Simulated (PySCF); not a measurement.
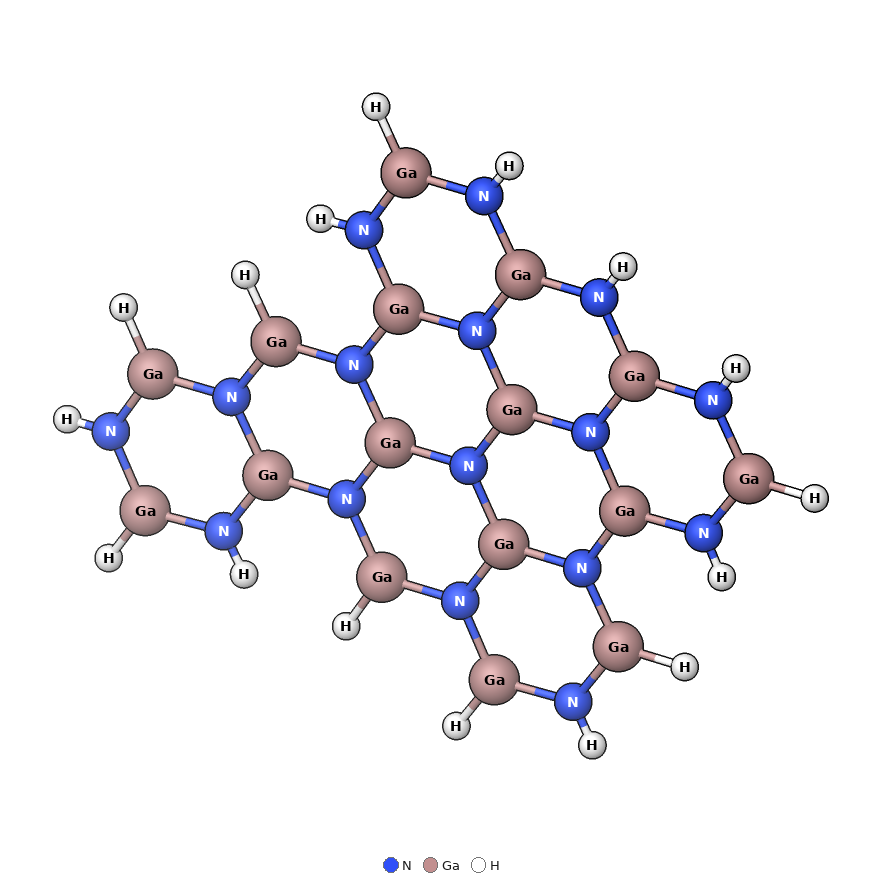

The computed structure is the end point of a GFN2-xTB optimisation. No frequency run is at hand to confirm it as a minimum. Method: PBE/def2-SVP, gas phase (PySCF 2.14.0). Excitations: vertical, linear response.

### Give the mean static polarisability at this level.

558.5 bohr³.

### Give the lowest vertical singlet excitation at this level.

3.34 eV.

### Estimate the dipole moment.

1.10 D.

### Give the HOMO–LUMO gap at this level.

3.32 eV.

The geometry is semi-empirical. Around Ga such bond lengths and angles can be off by a tenth of an ångström or more and by several degrees, and values that hang on the shape move with them.

Time and hardware: the TDDFT PBE/def2-SVP run behind this (48 atoms in its input) took 2.7 min (wall time) on 4 threads of Arm Neoverse N1, with a peak memory of 3.2 GiB. The host was shared with other jobs, which can slow a run.
